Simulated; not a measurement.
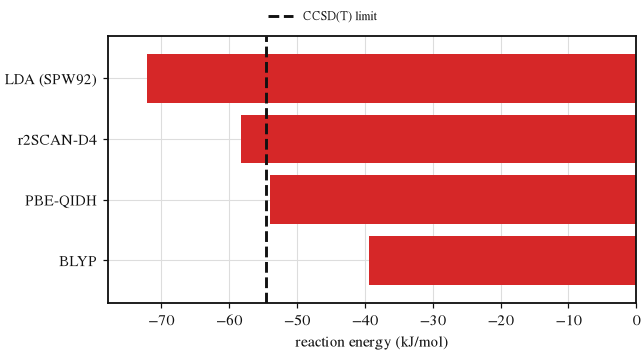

Electronic reaction energy of H₂O (O) + InH₃ ([InH3]) → InH₅O ([OH2+][InH3-]) (SMILES in brackets) at several levels (functionals in def2-TZVPP unless a basis is named), isolated molecules at PBE0-D4 triple-zeta geometries, minima by their frequencies, no zero-point or thermal terms. The line is frozen-core CCSD(T) at the basis limit (MP2 extrapolated from triple and quadruple zeta, plus CCSD(T) less MP2 in a smaller set). PBE-QIDH holds a correlation term that converges slowly with the basis, so part of the distance to the limit is basis error. No dispersion term is added to PBE-QIDH and BLYP. Core potentials past Kr.

Question: Which level comes closest to the line (CCSD(T) limit), and which misses most?

Answer: Closest PBE-QIDH (−53.9 kJ/mol), against −54.6 kJ/mol; farthest LDA (SPW92) (−72.1 kJ/mol).

Question: Give the values.

Answer:
```
        level  kJ/mol  less CCSD(T) limit
  LDA (SPW92)   −72.1               −17.5
    r2SCAN-D4   −58.3                −3.7
     PBE-QIDH   −53.9                 0.7
         BLYP   −39.4                15.2
CCSD(T) limit   −54.6                 0.0
```

Caveats: outer-core shells are correlated without core-valence functions, which makes the correlated values less sure; spin-orbit coupling is left out, and with In it can shift these values.
